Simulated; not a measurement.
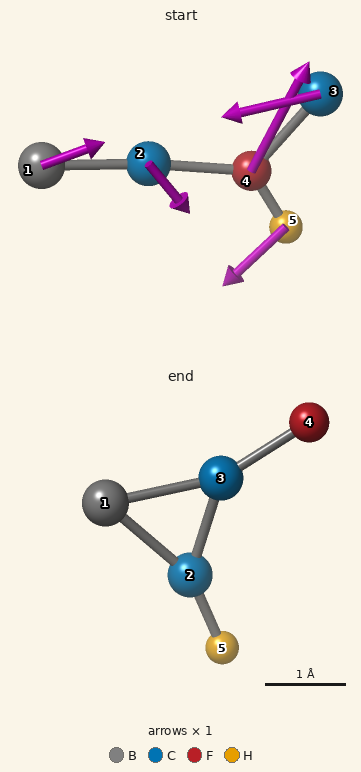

The structure of C$_{2}$HBF (multiplicity 2) before (top) and after (bottom) a relaxation, at one scale. The purple arrows give the displacements, at their true length.

The picture is a ball-and-stick view, seen at a tilt.



These are results of UKS PBE-D4/def2-SVP, not measurements. (force threshold 0.03 eV/Å; at most 250 steps)

Question: Describe what moved and what it gained.

Answer: The atom that moves furthest after the best rigid fit is F4 (1.63 Å). Largest moves by element: F 1.63 Å, C 1.28 Å, H 1.11 Å, B 0.85 Å. Some distances before and after: F4–H5 0.910 → 3.222 Å, B1–C3 3.606 → 1.480 Å, C2–F4 1.312 → 2.507 Å, C2–C3 2.324 → 1.363 Å. New bonds form, among them: B1–C3 (3.61 → 1.48 Å), C2–C3 (2.32 → 1.36 Å), C2–H5 (1.99 → 1.10 Å). Bonds break, among them: C2–F4 (1.31 → 2.51 Å), F4–H5 (0.91 → 3.22 Å). The energy falls by 1665.3 kJ/mol in 65 accepted moves (72 points after the start). Largest force component: 10 eV/Å at the start, 0.02 eV/Å at the end. The line search rejected the trial steps at points 7, 16, 20, 35, 41, 50 of the run, counted from 0. 1 step only repeated the SCF at the same geometry. The forces were under the threshold at step 45 (counted from 0), but the run went on from there. The run took 5.5 min on 2 threads of Intel Xeon Platinum 8259CL @ 2.50GHz (shared host).
